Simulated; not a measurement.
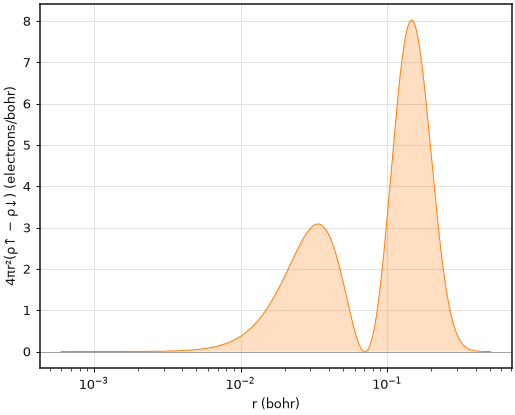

Po⁷¹⁺ (Z = 84, 13 electrons); electrons: [Ne] 3s2 3p1 (high spin). Computed with the in-house radial solver: scalar-relativistic Kohn-Sham, LDA (Slater exchange, Perdew-Wang correlation), spin-polarised, spherical densities, finite nucleus.

The plot shows the radial spin density.

Describe it and give its main numbers.

Answer. The curve integrates to 1 unpaired electron, held by 3p (+1). Its largest value, 8.02 electrons/bohr, lies near r = 0.15 bohr. Regions of the opposite sign are negligible.

The run behind this took 0.16 s of wall time on one thread of Arm Neoverse N1. The host was shared with other jobs.
